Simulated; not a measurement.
**Stack of 2H-MoSeTe under VSi2P4, upper layer turned by 180° in a perpendicular field**

Wanted: the out-of-plane response of the stack of 2H-MoSeTe under VSi2P4, upper layer turned by 180°. A positive field points along +c.

Calculated with an electronic-structure code; plane-wave DFT, PBE+U-D3(BJ), built-in PAW.

### Step 1. Set-up

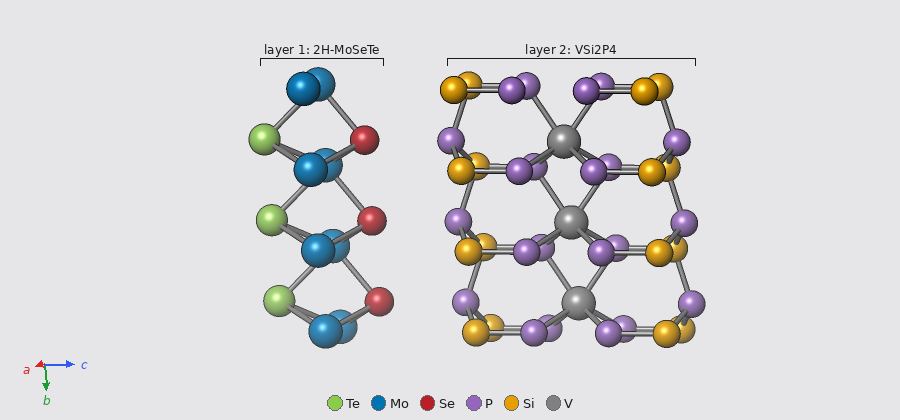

Start, viewed from the side, with the c axis across the page; tellurium green, molybdenum blue, selenium red, phosphorus purple, silicon orange, vanadium grey. 1×3×1 cells are drawn. Bonds to atoms that aren't drawn are left out. Some periodic images of atoms are drawn too.

The cell holds 10 atoms: 1 Te, 1 Mo, 1 Se, 4 P, 2 Si and 1 V. Cell: a = 3.457 Å, b = 3.457 Å, c = 61.029 Å, α = 90.0°, β = 90.0°, γ = 120.0°. Regions: layer 1: 2H-MoSeTe, 3 atoms (1 Te, 1 Mo and 1 Se); layer 2: VSi2P4, 7 atoms (4 P, 2 Si and 1 V). Vacuum lies along c.

As a file:

```cif
data_structure
_symmetry_space_group_name_H-M 'P 1'
_symmetry_Int_Tables_number 1
_cell_length_a 3.4575
_cell_length_b 3.4575
_cell_length_c 61.0291
_cell_angle_alpha 90.000
_cell_angle_beta 90.000
_cell_angle_gamma 120.000
_cell_volume 631.82
loop_
_atom_site_label
_atom_site_type_symbol
_atom_site_fract_x
_atom_site_fract_y
_atom_site_fract_z
_atom_site_occupancy
Te1 Te 0.33333 0.66667 0.37687 1
Mo2 Mo 0.00000 0.00000 0.40893 1
Se3 Se 0.33333 0.66667 0.43663 1
P4 P 0.33333 0.66667 0.48825 1
Si5 Si 0.00000 0.00000 0.49881 1
P6 P 0.00000 0.00000 0.53338 1
V7 V 0.33333 0.66667 0.55569 1
P8 P 0.00000 0.00000 0.57800 1
Si9 Si 0.00000 0.00000 0.61257 1
P10 P 0.33333 0.66667 0.62313 1
```

### Step 2. Relaxation

The starting cell is a guess, so the in-plane lattice and the atoms are relaxed first, with the slab cut off from its images along the normal.

input.yaml

```yaml
crystal:
  lattice:
    - [3.4575, 0.0, 0.0]
    - [-1.72875, 2.9942828336, 0.0]
    - [0.0, 0.0, 61.029084355]
  atoms:
    - { symbol: Te, position: [0.3333333333, 0.6666666667, 0.3768694917] }
    - { symbol: Mo, position: [0.0, 0.0, 0.4089314471] }
    - { symbol: Se, position: [0.3333333333, 0.6666666667, 0.4366331516] }
    - { symbol: P, position: [0.3333333333, 0.6666666667, 0.4882478863] }
    - { symbol: Si, position: [0.0, 0.0, 0.4988074046] }
    - { symbol: P, position: [0.0, 0.0, 0.5333810841] }
    - { symbol: V, position: [0.3333333333, 0.6666666667, 0.5556891973], spin: 1.0 }
    - { symbol: P, position: [0.0, 0.0, 0.5779973104] }
    - { symbol: Si, position: [0.0, 0.0, 0.6125709899] }
    - { symbol: P, position: [0.3333333333, 0.6666666667, 0.6231305083] }
  periodic: [true, true, false]
magnetization:
  spin_polarized: true
kpoints:
  mp_grid: { grid: [12, 12, 1] }
hamiltonian:
  xc: pbe
  dispersion: d3bj
  hubbard: { sites: [{ species: V, l: d, u_eff: 3.0 }] }
scf:
  occupations: { method: fermi_dirac, width: 0.05 }
  convergence: { dr2_threshold: 1.0e-09 }
relax:
  f_tol: 0.004
  max_steps: 90
  cell: {}
output:
  write_potential: true
  write_density: true
  volumetric_format: npy
```

The run is started by

```bash
$ dft run input.yaml --threads 4 --pin off --max-ram 12288MiB --backend cpu --events-out ev --progress --plain --runs-dir out
```

Numbers of over 12 decimals in the logs are rounded to 6 here.

What it wrote:

```text
Warning: relax.cell: scf.convergence.dr2_threshold = 1e-9 eV is looser than the 1.59628368895e-10 eV advised for a relaxation that steers and ends on the stress (1e-10 eV for each atom of the cell: 10, times the square of relax.cell.stress_2d_tol = 0.05 N/m over 25.0 Å (the atoms' height at the walk's start and 5 Å past either face), 1.998e-2 GPa, over a crystal's default 0.05). What an SCF threshold leaves in a stress goes as its square root, and in the free energy as the threshold itself, and one threshold admits the most on a small cell: [figures from the program's tests cut] Set scf.convergence.dr2_threshold to 1.59628368895e-10 eV or tighter. [rest of the remark cut]
Te: projections on atomic orbitals take those of the free atom [Kr] 4d10 5s2 5p4, of charge +0.00 (hamiltonian.pseudopotentials.projection_atoms); the dataset's partial waves leave at most 7.8e-6 of an orbital's norm unspanned inside its sphere
Mo: projections on atomic orbitals take those of the free atom [Ar 3d10] 4s2 4p6 4d5 5s1, of charge +0.00 (hamiltonian.pseudopotentials.projection_atoms); the dataset's partial waves leave at most 6.0e-6 of an orbital's norm unspanned inside its sphere
Se: projections on atomic orbitals take those of the free atom [Ar] 3d10 4s2 4p4, of charge +0.00 (hamiltonian.pseudopotentials.projection_atoms); the dataset's partial waves leave at most 2.3e-6 of an orbital's norm unspanned inside its sphere
P: projections on atomic orbitals take those of the free atom [Ne] 3s2 3p3, of charge +0.00 (hamiltonian.pseudopotentials.projection_atoms); the dataset's partial waves leave at most 1.0e-7 of an orbital's norm unspanned inside its sphere
Si: projections on atomic orbitals take those of the free atom [Ne] 3s2 3p2, of charge +0.00 (hamiltonian.pseudopotentials.projection_atoms); the dataset's partial waves leave at most 6.1e-8 of an orbital's norm unspanned inside its sphere
V: projections on atomic orbitals take those of the free atom [Ne] 3s2 3p6 3d3 4s2, of charge +0.00 (hamiltonian.pseudopotentials.projection_atoms); the dataset's partial waves leave at most 5.8e-7 of an orbital's norm unspanned inside its sphere
Engine: dft, aarch64-unknown-linux-gnu
Pseudopotentials: kind: paw
Pseudopotential: Te, paw, valence charge 16, recommended cutoff 420 eV (normal), Te.paw
Pseudopotential: Mo, paw, valence charge 14, recommended cutoff 420 eV (normal), Mo.paw
Pseudopotential: Se, paw, valence charge 16, recommended cutoff 420 eV (normal), Se.paw
Pseudopotential: P, paw, valence charge 5, recommended cutoff 420 eV (normal), P.paw
Pseudopotential: Si, paw, valence charge 4, recommended cutoff 420 eV (normal), Si.paw
Pseudopotential: V, paw, valence charge 13, recommended cutoff 420 eV (normal), V.paw
Functional definition: PBE
  parameter kappa = 0.804
  parameter beta = 0.066725
  exchange = pbe_x(kappa = kappa, mu = beta*pi^2/3)
  correlation = pbe_c(beta = beta)
Crystal: 10 atoms, lattice volume = 631.818 Å³
Basis set: ecut = 420 eV, 12257 PW (Γ), exchange–correlation on 48×48×864 points (8 copies of the dense FFT grid, shifted against one another)
Bands: 54, of which v1, the nominal top of the filled ones, is band 44 counted from 1 (43 counted from 0)
Symmetry: 6 space group operations
Space group: P3m1 (ITA 156), of the structure as read, at distance tolerance 8.6e-5 Å
Magnetic group: BNS 156.49 (UNI 1279), of the structure as read, at distance tolerance 8.6e-5 Å
k-points: 19 of 144 (time reversal used)
Non-local potential: Te, projectors of the file, l = 0: 2, l = 1: 2, l = 2: 2, l = 3: 2
Non-local potential: Mo, projectors of the file, l = 0: 3, l = 1: 2, l = 2: 2, l = 3: 1
Non-local potential: Se, projectors of the file, l = 0: 2, l = 1: 2, l = 2: 3, l = 3: 1
Non-local potential: P, projectors of the file, l = 0: 2, l = 1: 2, l = 2: 2
Non-local potential: Si, projectors of the file, l = 0: 2, l = 1: 2, l = 2: 2
Non-local potential: V, projectors of the file, l = 0: 3, l = 1: 2, l = 2: 3, l = 3: 1
PAW form: soft (Blöchl's): semilocal exchange-correlation on the pseudo side does not see the compensation charge
PAW one-centre angular grid: Te, 590 points (default); XC on 64 Gauss nodes
PAW one-centre angular grid: Mo, 590 points (default); XC on 64 Gauss nodes
PAW one-centre angular grid: Se, 590 points (default); XC on 64 Gauss nodes
PAW one-centre angular grid: P, 110 points (default); XC on 64 Gauss nodes
PAW one-centre angular grid: Si, 110 points (default); XC on 64 Gauss nodes
PAW one-centre angular grid: V, 590 points (default); XC on 64 Gauss nodes
Initial density: superposition of atomic densities (neutral atoms: chi_scale 0, normalization atom)
Starting moments: Σ|m| = 1 μB on 1 of 10 sites
Initial wavefunctions: pseudopotential atomic-orbital guess
Functional: x = pbe(κ = 0.804, μ = 0.219515), c = pbe(β = 0.066725)
SCF iter   1: F=—  HF=-24616.759954 eV  |F-HF|=—  |Δ(HF+E_count)|=         —  Δρ=2.12e-2 (↑2.07e-2 ↓2.12e-2)  dr2=2.06e2  dr2_m=1.78e-2  M=0.583 μB ∫|m|=1.242 μB  β_m=0.30  ethr=3.10e-3  ⟨swp⟩=15.0  Hψ=14688  notcnv=0  defer=10
preconditioner: auto → none  [metal: Δε(μ)=0.039 eV  Ē_g=7.815 eV  σ=0.050 eV  W_gap=0.19  n_scr=38 (ndim 8)  ℏωp=10.5 eV  f_vac=0.684  D(μ)=4.81/eV (n_scr^D=22)  sad-step TF]
SCF iter   2: F=—  HF=-24614.930630 eV  |F-HF|=—  |Δ(HF+E_count)|=    1.83e0  Δρ=1.54e-2 (↑1.54e-2 ↓1.48e-2)  dr2=9.33e0  dr2_m=2.08e-2  M=0.913 μB ∫|m|=1.247 μB  β_m=1.00  ethr=3.10e-3  ⟨swp⟩=4.2  Hψ=4438  notcnv=0  defer=82
SCF iter   3: F=—  HF=-24616.538984 eV  |F-HF|=—  |Δ(HF+E_count)|=    1.61e0  Δρ=1.67e-2 (↑1.67e-2 ↓1.05e-2)  dr2=2.43e2  dr2_m=2.12e-1  M=1.478 μB ∫|m|=1.791 μB  β_m=1.00  ethr=3.10e-3  ⟨swp⟩=8.5  Hψ=7934  notcnv=0  defer=124
SCF iter   4: F=—  HF=-24688.646540 eV  |F-HF|=—  |Δ(HF+E_count)|=    7.21e1  Δρ=6.69e-2 (↑6.53e-2 ↓6.69e-2)  dr2=1.58e4  dr2_m=4.22e-2  M=1.157 μB ∫|m|=1.327 μB  β_m=0.30  ethr=3.10e-3  ⟨swp⟩=23.3  Hψ=20316  notcnv=0  defer=156
SCF iter   5: F=—  HF=-24623.949428 eV  |F-HF|=—  |Δ(HF+E_count)|=    6.47e1  Δρ=2.29e-2 (↑2.29e-2 ↓1.93e-2)  dr2=4.15e2  dr2_m=7.10e-2  M=1.223 μB ∫|m|=1.823 μB  β_m=1.00  ethr=3.10e-3  ⟨swp⟩=13.9  Hψ=14269  notcnv=0  defer=121
SCF iter   6: F=—  HF=-24614.262193 eV  |F-HF|=—  |Δ(HF+E_count)|=    9.69e0  Δρ=7.42e-3 (↑7.42e-3 ↓6.43e-3)  dr2=7.56e0  dr2_m=2.83e-2  M=0.947 μB ∫|m|=1.719 μB  β_m=0.30  ethr=3.10e-3  ⟨swp⟩=10.9  Hψ=9071  notcnv=0  defer=115
[...]
SCF iter  38: F=—  HF=-24615.689107 eV  |F-HF|=—  |Δ(HF+E_count)|=   3.43e-8  Δρ=1.80e-6 (↑1.80e-6 ↓1.37e-6)  dr2=6.82e-8  dr2_m=4.92e-9  M=1.007 μB ∫|m|=1.607 μB  β_m=0.15  ethr=4.56e-10  ⟨swp⟩=2.6  Hψ=2597  notcnv=0  defer=102
SCF iter  39: F=—  HF=-24615.689107 eV  |F-HF|=—  |Δ(HF+E_count)|=   5.15e-9  Δρ=1.30e-6 (↑1.30e-6 ↓7.45e-7)  dr2=1.94e-8  dr2_m=2.60e-9  M=1.007 μB ∫|m|=1.606 μB  β_m=0.20  ethr=7.83e-11  ⟨swp⟩=2.7  Hψ=3370  notcnv=0  defer=102
SCF iter  40: F=—  HF=-24615.689107 eV  |F-HF|=—  |Δ(HF+E_count)|=   1.56e-8  Δρ=6.41e-7 (↑6.41e-7 ↓4.59e-7)  dr2=5.13e-9  dr2_m=1.27e-9  M=1.007 μB ∫|m|=1.606 μB  β_m=0.27  ethr=2.23e-11  ⟨swp⟩=2.9  Hψ=4026  notcnv=0  defer=102
SCF iter  41: F=—  HF=-24615.689107 eV  |F-HF|=—  |Δ(HF+E_count)|=   3.21e-9  Δρ=5.29e-7 (↑5.29e-7 ↓4.10e-7)  dr2=6.46e-9  dr2_m=8.13e-10  M=1.007 μB ∫|m|=1.606 μB  β_m=0.33  ethr=5.90e-12  ⟨swp⟩=3.0  Hψ=3204  notcnv=0  defer=102
SCF iter  42: F=—  HF=-24615.689107 eV  |F-HF|=—  |Δ(HF+E_count)|=   1.91e-9  Δρ=3.59e-7 (↑3.59e-7 ↓2.95e-7)  dr2=2.72e-9  dr2_m=3.68e-10  M=1.007 μB ∫|m|=1.606 μB  β_m=0.31  ethr=5.90e-12  ⟨swp⟩=2.6  Hψ=3317  notcnv=0  defer=102
SCF iter  43: F=—  HF=-24615.689107 eV  |F-HF|=—  |Δ(HF+E_count)|=   1.68e-9  Δρ=5.84e-7 (↑5.84e-7 ↓3.08e-7)  dr2=9.30e-9  dr2_m=2.74e-10  M=1.007 μB ∫|m|=1.606 μB  β_m=0.23  ethr=3.13e-12  ⟨swp⟩=2.8  Hψ=4106  notcnv=0  defer=102  recentre
SCF iter  44: F=—  HF=-24615.689107 eV  |F-HF|=—  |Δ(HF+E_count)|=  2.66e-10  Δρ=2.34e-7 (↑2.34e-7 ↓2.05e-7)  dr2=4.79e-9  dr2_m=7.18e-11  M=1.007 μB ∫|m|=1.606 μB  β_m=0.16  ethr=3.13e-12  ⟨swp⟩=2.8  Hψ=3676  notcnv=0  defer=102
iter 45 met the thresholds in force, and the SCF goes on: an eigenvalue changes by 0.12 meV, over its tolerance of 0.06 meV (output.eigenvalues, Limitations)
SCF iter  45: F=-24615.689107 eV  HF=-24615.689107 eV  |F-HF|=3.27e-10  |Δ(HF+E_count)|=  2.55e-10  Δρ=7.89e-8 (↑6.95e-8 ↓7.89e-8)  dr2=1.38e-10  dr2_m=2.10e-11  M=1.007 μB ∫|m|=1.606 μB  β_m=0.19  ethr=1.15e-12  ⟨swp⟩=2.0  Hψ=6017  notcnv=0
iter 46 met the thresholds in force, and the SCF goes on: an eigenvalue changes by 0.14 meV, over its tolerance of 0.06 meV (output.eigenvalues, Limitations)
SCF iter  46: F=-24615.689107 eV  HF=-24615.689107 eV  |F-HF|=4.51e-10  |Δ(HF+E_count)|=  1.46e-11  Δρ=7.24e-8 (↑7.24e-8 ↓5.82e-8)  dr2=1.81e-10  dr2_m=1.76e-11  M=1.007 μB ∫|m|=1.606 μB  β_m=1.00  ethr=1.00e-12  ⟨swp⟩=1.2  Hψ=4427  notcnv=0
Mixer restart at iter 46: flushing history
SCF iter  47: F=-24615.689107 eV  HF=-24615.689107 eV  |F-HF|=5.63e-8  |Δ(HF+E_count)|=   3.05e-9  Δρ=3.16e-7 (↑3.16e-7 ↓1.86e-7)  dr2=5.66e-8  dr2_m=8.06e-11  M=1.007 μB ∫|m|=1.606 μB  β_m=1.00  ethr=1.00e-12  ⟨swp⟩=2.7  Hψ=3284  notcnv=0  defer=102  κ⁻¹=1.0e0(r=1)
SCF iter  48: F=-24615.689107 eV  HF=-24615.689107 eV  |F-HF|=8.62e-10  |Δ(HF+E_count)|=   2.93e-9  Δρ=8.76e-8 (↑8.76e-8 ↓8.16e-8)  dr2=7.61e-10  dr2_m=2.52e-12  M=1.007 μB ∫|m|=1.606 μB  ethr=1.00e-12  ⟨swp⟩=1.9  Hψ=5926  notcnv=0
SCF 1 converged in 48 iterations: F = -24615.689107 eV  dr2 = 7.61e-10
a single-point calculation of the run's input, under the relaxation's own `scf.mixing.negative_modes` where the relaxation goes by `scf.lower_state_search: light` itself or types `scf.max_iter`, was made at the relaxed geometry, from the atoms, in 48 SCF iterations in all. It converged +0.0 meV from the relaxation's final energy, with moments (0.00, 0.00, 0.00, 0.00, 0.01, -0.08, 1.03, -0.09, 0.01, 0.00 Bohr magnetons, atom by atom), which does not count as lower, and the relaxation's result stands. No further magnetic order was relaxed to its end, and one can end lower (see `relax.adjacent_minimum`).
SCF converged after 7 iterations
Magnetization: 1.0069 μB (44.0035 up, 42.9965 down)
Absolute magnetization: 1.6070 μB (∫|ρ↑−ρ↓|, with the PAW one-centre terms)
Spin contamination: 0.0839 ħ² per cell (⟨S²⟩ above its minimum at these occupations)
Per-site moments (μB) at R_I (Å): [(0.00010749, 1.120834), (-0.0022926, 1.052991), (-0.000831331, 1.052991), (-0.00486133, 0.924040), (0.00622266, 0.921880), (-0.084996, 0.921880), (1.034952, 0.992782), (-0.085715, 0.922570), (0.00637274, 0.922570), (-0.00494778, 0.924151)]
Free energy (F): -24615.689107 eV
Harris-Foulkes:  -24615.689107 eV  (|F-HF|=4.55e-10)
Internal energy: -24615.685893 eV  (E = F + TS)
E sigma→0 (E₀):  -24615.687500 eV
Entropy (-TS):   -0.003214 eV (-0.321 meV/atom)
Fermi energy:    -4.960254 eV
--- Per-component energies (eV) ---
  E_band       = -2220.798503
  E_kinetic    = 1444.823146
  E_local      = -613592.848671  (includes V_loc(G=0)·N_el)
  E_nonlocal   = -619.692959
  E_hartree    = 306011.336707
  E_xc         = -901.463707
  E_vxc        = -936.696893  (∫ρ·V_xc dr)
  E_hubbard    = 2.955867  (on-site DFT+U / exact-exchange correction)
  E_vhub       = 0.105963  (the Hubbard potential's part of the band-sum identity)
  E_paw        = -14191.758528  (= ΣΔE_a)
  E_vpaw       = -539.161033  (= ΣTr[D̂ρ^β])
  E_aug_tail   = -0.000412  (compensation charges beyond the density's cutoff)
  E_ewald      = 297234.729394
  E_disp       = -3.766730  (pairwise vdW)
  E_smearing   = -0.003214  (= −TS)
  E_closure    = -0.000000  (closes the sum)
  Σ components = -24615.689107   (vs F -24615.689107, Δ=0.00e0)
--- Forces (eV/Å), atoms counted from 1 ---
  atom   1  Te     0.00000000     0.00000000    -0.00020594
  atom   2  Mo    -0.00000000    -0.00000000     0.00001554
  atom   3  Se     0.00000000     0.00000000     0.00019136
  atom   4  P     -0.00000000    -0.00000000     0.00006339
  atom   5  Si     0.00000000     0.00000000    -0.00023936
  atom   6  P     -0.00000000    -0.00000000     0.00000850
  atom   7  V     -0.00000000    -0.00000000     0.00003735
  atom   8  P     -0.00000000    -0.00000000    -0.00011543
  atom   9  Si     0.00000000     0.00000000     0.00024817
  atom  10  P     -0.00000000    -0.00000000    -0.00000525
  max |Σ_I F_I| component: 1.65e-6 eV/Å
--- 2D stress c σ (N/m, compression-positive) ---
        0.000087       0.000000       0.000000
       -0.000000       0.000087       0.000000
        0.000000       0.000000       0.000000
  P = ½ c Tr σ = 0.0001 N/m
--- Band table (eV; the first three rows and the last of 38) ---
  k-point 0 ↑: bands = [... 40 lower, -5.7618, -5.5825, -5.5825, -5.0237, -2.4712, -2.4712, -2.3042, -2.3042, ... 6 higher]
  k-point 1 ↑: bands = [... 40 lower, -5.7945, -5.7108, -5.6468, -5.0582, -2.7340, -2.5454, -2.4418, -2.4371, ... 6 higher]
  k-point 2 ↑: bands = [... 40 lower, -5.9797, -5.9202, -5.7971, -5.2890, -3.2021, -3.0596, -2.9805, -2.7648, ... 6 higher]
  k-point 18 ↓: bands = [... 40 lower, -6.3954, -5.7837, -5.2503, -4.0011, -3.6752, -3.2606, -2.9952, -2.8348, ... 6 higher]
  the weakly bound empty levels are not read free of the cell's end (hubbard_term)
--- Relaxed structure (9 steps of the walk, 9 accepted, 1 SCFs on fresh bases) ---
  F+E_penalty+E_count = -24615.68910669 eV   max|allowed force component| = 2.483e-4 eV/Å   (the final SCF, on the basis selected at the relaxed cell)
  cell:  # Å, volume = 626.0357 Å³
    - [3.441643, -5.86834603492396e-19, 0]
    - [-1.720821, 2.980550, 0]
    - [0, 0, 61.029084355]
  atoms:
    - { symbol: Te, position: [0.333333, 0.666667, 0.368798] }
    - { symbol: Mo, position: [-3.1895318970154404e-17, -3.7007434155248986e-17, 0.399166] }
    - { symbol: Se, position: [0.333333, 0.666667, 0.425424] }
    - { symbol: P, position: [0.333333, 0.666667, 0.484004] }
    - { symbol: Si, position: [7.00149354570274e-18, -3.7007434155248937e-17, 0.500951] }
    - { symbol: P, position: [1.3683756940626096e-17, -3.700743415524895e-17, 0.537571] }
    - { symbol: V, position: [0.333333, 0.666667, 0.559822] }
    - { symbol: P, position: [1.3369002686744863e-17, -3.7007434155248955e-17, 0.582091] }
    - { symbol: Si, position: [2.0140772596642504e-17, -3.7007434155248937e-17, 0.618738] }
    - { symbol: P, position: [0.333333, 0.666667, 0.635694] }
```

It took 18 min on 4 threads of Arm Neoverse V1, shared host; peak memory 2.4 GiB; 71 min of CPU time.

Relaxation path:

| step | energy less that of the first step (eV) | largest force component (eV/Å) | volume (Å³) |
| --- | --- | --- | --- |
| 1 | 0.0000 | 3.6936 | 631.82 |
| 2 | -1.4120 | 1.9140 | 635.64 |
| 3 | -1.7723 | 0.6373 | 632.11 |
| 4 | -1.9473 | 0.2063 | 632.94 |
| 5 | -2.0154 | 0.1154 | 627.46 |
| 6 | -2.0290 | 0.1195 | 626.56 |
| 7 | -2.0299 | 0.0309 | 625.97 |
| 8 | -2.0299 | 0.0089 | 625.98 |
| 9 | -2.0299 | 0.0003 | 626.04 |
| 10* | -2.0296 | 0.0002 | 626.04 |
| 10* | -2.0296 | 0.0002 | 626.04 |

Relaxation steps marked * repeat the geometry before them on a plane-wave basis chosen anew for their cell, so energy and pressure can jump there.

Forces are held to the 6 operations that the run works with; a distortion that breaks them can't arise in this run.

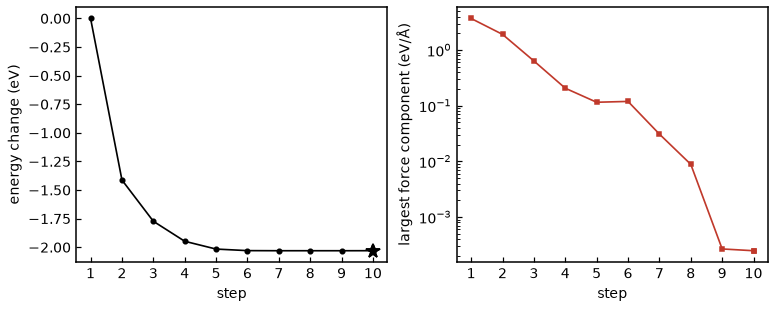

Energy and largest force along the relaxation. Stars mark steps on a basis chosen anew.

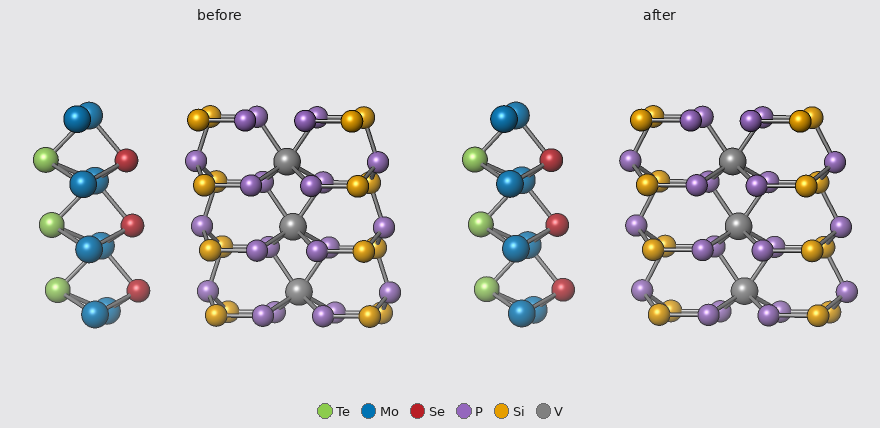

The structure before and after the relaxation, drawn at the same scale. Bonds to atoms that aren't drawn are left out.

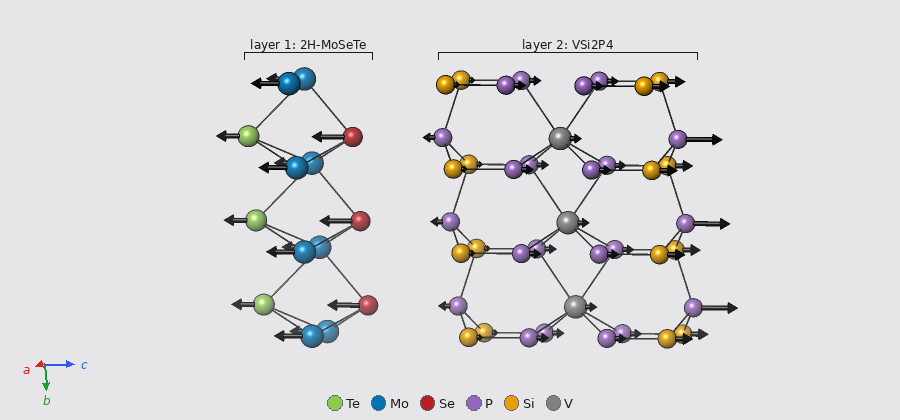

Displacements in the relaxation, exaggerated, measured against the changing cell; the longest in the cell stands for 0.77 Å. Bonds to atoms that aren't drawn are left out. 1×3×1 cells are drawn. Some periodic images of atoms are drawn too.

| cell as run | before | after | change |
| --- | --- | --- | --- |
| a (Å) | 3.457 | 3.442 | -0.5 % |
| b (Å) | 3.457 | 3.442 | -0.5 % |

The atoms that moved most (Å, along periodic axes as changes of fractional coordinates times the final cell, across vacuum about the mean position):

| atom | dx | dy | dz | length |
| --- | --- | --- | --- | --- |
| P10 | 0.000 | 0.000 | 0.767 | 0.767 |
| Se3 | 0.000 | 0.000 | -0.684 | 0.684 |
| Mo2 | 0.000 | 0.000 | -0.596 | 0.596 |
| Te1 | 0.000 | 0.000 | -0.493 | 0.493 |
| Si9 | 0.000 | 0.000 | 0.376 | 0.376 |
| P4 | 0.000 | 0.000 | -0.259 | 0.259 |
| P6 | 0.000 | 0.000 | 0.256 | 0.256 |
| V7 | 0.000 | 0.000 | 0.252 | 0.252 |

Numbers from this step:

```
energy at zero smearing : -24615.6875 eV
total moment            : 1.007 μB
```

(Continued in part 2 of 4.)

[Logs are printed without paths, hosts, clocks, repeated set-up lines and the standing remarks that a program may print on its own settings, such as how far it seeks lower states.]

[Hosts, paths, dates, database ids (printed as entryN), source tags and the programs' standing remarks are cut or masked in the printed files.]

[Maps of the electrostatic potential energy from the program leave out the sawtooth potential of an applied field or a dipole correction, so their vacuum need not be flat; planar profiles and work functions include it.]
